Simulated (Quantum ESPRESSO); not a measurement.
# 1T-SnI2, 2 layers, AA stacking: a series in the field along the normal, part 2 of 4

What law, if any, do the results for 1T-SnI2, 2 layers, AA stacking follow against the field along the normal?

Quantum ESPRESSO 7.5; plane-wave DFT, PBE, GBRV ultrasoft pseudopotentials.

So far. Step 2 (Variable-cell relaxation of the reference):  The last row is no step: it is a fresh SCF in the final cell with a new plane-wave basis, +53 meV from the row before, a sign that the cell is biased by the basis (Pulay stress).

### 3. SCF with pw.x, 0 V/Å

The self-consistent run of this member.

Level of this step: plane-wave DFT, PBE, GBRV ultrasoft pseudopotentials (Quantum ESPRESSO 7.5).

The input, m0.scf.in:

```
&control
  prefix = 'm0.scf'
  outdir = './out'
  pseudo_dir = './pseudo'
  calculation = 'scf'
  tprnfor = .true.
  tefield = .true.
  dipfield = .true.
/
&system
  ibrav = 0
  nat = 6
  ntyp = 2
  ecutwfc = 40
  ecutrho = 200
  occupations = 'smearing'
  smearing = 'fd'
  degauss = 0.002
  edir = 3
  emaxpos = 0.97
  eopreg = 0.04
  eamp = 0.0
  nbnd = 34
/
&electrons
  conv_thr = 1e-09
  mixing_beta = 0.4
  electron_maxstep = 120
  mixing_mode = 'plain'
/
ATOMIC_SPECIES
  I   126.9045  i_pbe_v1.uspp.F.UPF
  Sn  118.7100  sn_pbe_v1.4.uspp.F.UPF
CELL_PARAMETERS angstrom
  4.41820882500000 0.00000000000000 0.00000000000000
  -2.20910441200000 3.82628108100000 0.00000000000000
  0.00000000000000 0.00000000000000 23.77770876400000
ATOMIC_POSITIONS crystal
  I   0.666666666700 0.333333333300 0.270734707100
  Sn  0.000000000000 0.000000000000 0.350836921900
  I   0.333333333300 0.666666666700 0.430839888000
  I   0.666666666700 0.333333333300 0.569160112000
  Sn  0.000000000000 0.000000000000 0.649163078100
  I   0.333333333300 0.666666666700 0.729265292900
K_POINTS automatic
  6 6 1 0 0 0
```

Launch:

```console
> OMP_NUM_THREADS=1 mpirun -n 4 pw.x -nk 2 -in m0.scf.in > m0.scf.out
```

What it wrote:

```text
[banner, memory and clock lines left out]
Program PWSCF v.7.5 starts
[citation notice left out]

[...]
bravais-lattice index     =            0
     lattice parameter (alat)  =       8.3492  a.u.
     unit-cell volume          =    2712.6247 (a.u.)^3
     number of atoms/cell      =            6
     number of atomic types    =            2
     number of electrons       =        56.00
     number of Kohn-Sham states=           34
     kinetic-energy cutoff     =      40.0000  Ry
     charge density cutoff     =     200.0000  Ry
     scf convergence threshold =      1.0E-09
     mixing beta               =       0.4000
     number of iterations used =            8  plain     mixing
     Exchange-correlation=  SLA  PW   PBX  PBC
                           (   1   4   3   4   0   0   0)

[...]
PseudoPot. # 1 for I  read from file:
     ./pseudo/i_pbe_v1.uspp.F.UPF
     Pseudo is Ultrasoft + core correction, Zval =  7.0
     Generated by new atomic code, or converted to UPF format
     Using radial grid of  893 points,  6 beta functions with:
                l(1) =   0
                l(2) =   0
                l(3) =   1
                l(4) =   1
                l(5) =   2
                l(6) =   2
     Q(r) pseudized with  8 coefficients,  rinner =    1.500   1.500   1.500
                                                       1.500   1.500

     PseudoPot. # 2 for Sn read from file:
     ./pseudo/sn_pbe_v1.4.uspp.F.UPF
     Pseudo is Ultrasoft + core correction, Zval = 14.0
     Generated by new atomic code, or converted to UPF format
     Using radial grid of  891 points,  6 beta functions with:
                l(1) =   0
                l(2) =   0
                l(3) =   1
                l(4) =   1
                l(5) =   2
                l(6) =   2
     Q(r) pseudized with  8 coefficients,  rinner =    1.350   1.350   1.350
                                                       1.350   1.350

     atomic species   valence    mass     pseudopotential
     I                 7.00   126.90450     I ( 1.00)
     Sn               14.00   118.71000     Sn( 1.00)

     No symmetry found

[...]
number of k points=    20  Fermi-Dirac smearing, width (Ry)=  0.0020
[...]
Dense  grid:   129605 G-vectors     FFT dimensions: (  40,  40, 216)

     Smooth grid:    92749 G-vectors     FFT dimensions: (  36,  36, 192)

     Check: negative core charge=   -0.000002

     Initial potential from superposition of free atoms

     starting charge      53.9995, renormalised to      56.0000

     negative rho (up, down):  1.706E-04 0.000E+00

     Adding external electric field

     Computed dipole along edir(3) :
        Dipole                0.0000 Ry au,          0.0000 Debye
        Dipole field          0.0000 Ry au,

        Potential amp.       -0.0000 Ry
        Total length         43.1360 bohr

     Starting wfcs are   34 randomized atomic wfcs

     per-process dynamical memory:    76.2 Mb

     Self-consistent Calculation

     iteration #  1     ecut=    40.00 Ry     beta= 0.40
     Davidson diagonalization with overlap
     ethr =  1.00E-02,  avg # of iterations =  2.0

     Threshold (ethr) on eigenvalues was too large:
     Diagonalizing with lowered threshold

     Davidson diagonalization with overlap
     ethr =  9.46E-04,  avg # of iterations =  2.0

     negative rho (up, down):  9.146E-05 0.000E+00

     Adding external electric field

     Computed dipole along edir(3) :
        Dipole                0.0002 Ry au,          0.0004 Debye
        Dipole field          0.0000 Ry au,

        Potential amp.       -0.0001 Ry
        Total length         43.1360 bohr

     total energy              =    -581.23456178 Ry
     estimated scf accuracy    <       0.60280307 Ry

     iteration #  2     ecut=    40.00 Ry     beta= 0.40
[...]
negative rho (up, down):  6.353E-05 0.000E+00

[...]
Dipole                0.0002 Ry au,          0.0005 Debye
[...]
total energy              =    -581.29278387 Ry
     estimated scf accuracy    <       0.05479634 Ry

     iteration #  3     ecut=    40.00 Ry     beta= 0.40
[...]
negative rho (up, down):  5.264E-05 0.000E+00

[...]
Dipole               -0.0002 Ry au,         -0.0006 Debye
[...]
total energy              =    -581.30812447 Ry
     estimated scf accuracy    <       0.00620820 Ry

     iteration #  4     ecut=    40.00 Ry     beta= 0.40
[...]
negative rho (up, down):  5.179E-05 0.000E+00

[...]
Dipole                0.0006 Ry au,          0.0016 Debye
[...]
total energy              =    -581.30797527 Ry
     estimated scf accuracy    <       0.00311610 Ry

     iteration #  5     ecut=    40.00 Ry     beta= 0.40
[...]
negative rho (up, down):  5.351E-05 0.000E+00

[...]
Dipole               -0.0001 Ry au,         -0.0002 Debye
[...]
total energy              =    -581.30806211 Ry
     estimated scf accuracy    <       0.00503014 Ry

     iteration #  6     ecut=    40.00 Ry     beta= 0.40
[...]
negative rho (up, down):  5.450E-05 0.000E+00

[...]
Dipole                0.0003 Ry au,          0.0008 Debye
[...]
total energy              =    -581.30845933 Ry
     estimated scf accuracy    <       0.00022435 Ry

[...]
iteration # 10     ecut=    40.00 Ry     beta= 0.40
[...]
negative rho (up, down):  5.554E-05 0.000E+00

[...]
Dipole               -0.0000 Ry au,         -0.0001 Debye
[...]
total energy              =    -581.30855152 Ry
     estimated scf accuracy    <       0.00000025 Ry

     iteration # 11     ecut=    40.00 Ry     beta= 0.40
[...]
negative rho (up, down):  5.564E-05 0.000E+00

[...]
Dipole               -0.0000 Ry au,         -0.0000 Debye
[...]
total energy              =    -581.30855156 Ry
     estimated scf accuracy    <       0.00000002 Ry

     iteration # 12     ecut=    40.00 Ry     beta= 0.40
[...]
negative rho (up, down):  5.572E-05 0.000E+00

[...]
Dipole                0.0000 Ry au,          0.0000 Debye
[...]
total energy              =    -581.30855157 Ry
     estimated scf accuracy    <          4.2E-09 Ry

     iteration # 13     ecut=    40.00 Ry     beta= 0.40
[...]
negative rho (up, down):  5.583E-05 0.000E+00

[...]
Dipole                0.0000 Ry au,          0.0001 Debye
[...]
End of self-consistent calculation

          k = 0.0000 0.0000 0.0000 ( 11713 PWs)   bands (ev):

   -20.7746 -20.7746 -20.7745 -20.7745 -20.7682 -20.7681 -20.7659 -20.7659
   -20.7658 -20.7658 -12.3038 -12.1969 -11.8650 -11.7523  -5.9882  -5.8329
    -2.0175  -1.3997  -1.1324  -1.1324  -1.0472  -1.0472  -0.9262  -0.9262
    -0.8579  -0.8579  -0.4498   0.1667   2.2165   2.3690   3.0317   3.0317
     3.1154   3.1154

          k = 0.0000 0.1925 0.0000 ( 11623 PWs)   bands (ev):

   -20.7758 -20.7757 -20.7724 -20.7723 -20.7675 -20.7674 -20.7668 -20.7667
   -20.7661 -20.7660 -12.1864 -12.0861 -11.7913 -11.6911  -5.9980  -5.9040
    -2.2868  -1.9832  -1.8671  -1.6213  -1.5457  -1.4773  -1.3799  -1.0870
    -0.9414  -0.8299   0.0582   0.2095   2.6193   2.8440   3.1955   3.2492
     3.3498   3.3767

[...]
the Fermi energy is     1.3371 ev

!    total energy              =    -581.30855158 Ry
     estimated scf accuracy    <          3.6E-10 Ry
     smearing contrib. (-TS)   =      -0.00000000 Ry
     internal energy E=F+TS    =    -581.30855158 Ry

     The total energy is F=E-TS. E is the sum of the following terms:
     one-electron contribution =   -1151.93769057 Ry
     hartree contribution      =     595.47923878 Ry
     xc contribution           =    -279.46652472 Ry
     ewald contribution        =     254.61642494 Ry
     electric field correction =       0.00000000 Ry

     convergence has been achieved in  13 iterations

     negative rho (up, down):  5.583E-05 0.000E+00

     Forces acting on atoms (cartesian axes, Ry/au):

     atom    1 type  1   force =    -0.00000008   -0.00000011   -0.00343785
     atom    2 type  2   force =     0.00000019    0.00000031   -0.00120576
     atom    3 type  1   force =    -0.00000002   -0.00000006   -0.00010550
     atom    4 type  1   force =    -0.00000005   -0.00000009    0.00008728
     atom    5 type  2   force =     0.00000002    0.00000002    0.00124178
     atom    6 type  1   force =    -0.00000008   -0.00000007    0.00342005

     Total force =     0.005151     Total SCF correction =     0.000061

[...]
```

It took 59 s on 4 MPI ranks of Arm Neoverse V2, shared host; peak memory 0.82 GiB.

Numbers from this step:

- free energy: -7909.1058 eV
- Fermi energy: 1.337 eV
- dipole along the normal: 2.08e-5 e·Å
- valence top, on the run's zero: 0.2095 eV
- conduction bottom, on the run's zero: 2.217 eV
- gap by band count: 2.007 eV

### 4. Potential by pp.x, 0 V/Å

plot_num = 11 writes the bare and Hartree potential, from which vacuum levels or, in a crystal, the mean potential are read.

The input, m0.pot.in:

```
&inputpp
  prefix = 'm0.scf'
  outdir = './out'
  filplot = 'm0.pot.dat'
  plot_num = 11
/
```

Launch:

```console
> OMP_NUM_THREADS=1 mpirun -n 4 pp.x -in m0.pot.in > m0.pot.out
```

What it wrote:

```text
[banner, memory and clock lines left out]
Program POST-PROC v.7.5 starts

          URL

     ./out/m0.scf.save/

     IMPORTANT: XC functional enforced from input :
     Exchange-correlation= PBE
                           (   1   4   3   4   0   0   0)
     Any further DFT definition will be discarded
     Please, verify this is what you really want

     Check: negative core charge=   -0.000002

     negative rho (up, down):  5.583E-05 0.000E+00

     Adding external electric field

     Computed dipole along edir(3) :
        Dipole                0.0000 Ry au,          0.0001 Debye
        Dipole field          0.0000 Ry au,

        Potential amp.       -0.0000 Ry
        Total length         43.1360 bohr

     Calling punch_plot, plot_num =  11

     Adding external electric field

     Computed dipole along edir(3) :
        Dipole                0.0000 Ry au,          0.0001 Debye
        Dipole field          0.0000 Ry au,

        Potential amp.       -0.0000 Ry
        Total length         43.1360 bohr

     Writing data to file  m0.pot.dat
     Message from routine chdens:
     namelist plot not found or invalid, exiting
```

Run time: 1.1 s. Hardware: 4 MPI ranks; peak memory 0.13 GiB.

This step gave:

```
slope of the potential below                                          : -4.30e-5 eV/Å
lower vacuum line continued to the bottom atoms, over the valence top : 5.712 eV
vacuum level at the lower face over the valence top of the mesh       : 5.712 eV
```

The potential energy, planar mean oscillates, so the rows of the table below give means over windows of 2.5 Å about each position, cut where the curve ends. Its maxima inside the range that stand out by 2 % of the span (Å: eV): 7.4: -0.679, 9.2: -0.718, 11.9: 4.97, 14.5: -0.718, 16.4: -0.679. Its minima: 6.5: -9.30, 8.4: -7.25, 10.2: -9.36, 13.5: -9.36, 15.4: -7.25, 17.3: -9.30.

Electrostatic potential energy of an electron, with the sawtooth; zero at the highest filled level of the SCF mesh. The potential energy, planar mean by z; means over each step:

| z (Å) | potential energy, planar mean (eV) |
| --- | --- |
| 0.0 | 5.71 |
| 2.5 | 5.71 |
| 5.0 | 2.73 |
| 7.5 | -5.27 |
| 10.0 | -4.01 |
| 12.5 | 0.0119 |
| 15.0 | -4.30 |
| 17.5 | -2.82 |
| 20.0 | 5.61 |
| 22.5 | 5.71 |

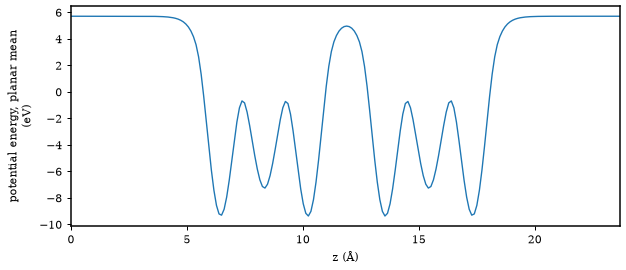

Potential energy, planar mean against z.

(Continued in part 3 of 4.)

[Logs are printed without paths, hosts, clocks, repeated set-up lines and the standing remarks that a program may print on its own settings, such as how far it seeks lower states.]

[Hosts, paths, dates, database ids (printed as entryN), source tags and the programs' standing remarks are cut or masked in the printed files.]

[Maps of the electrostatic potential energy from the unnamed code leave out the sawtooth potential of an applied field or a dipole correction, so their vacuum need not be flat; planar profiles and work functions include it.]
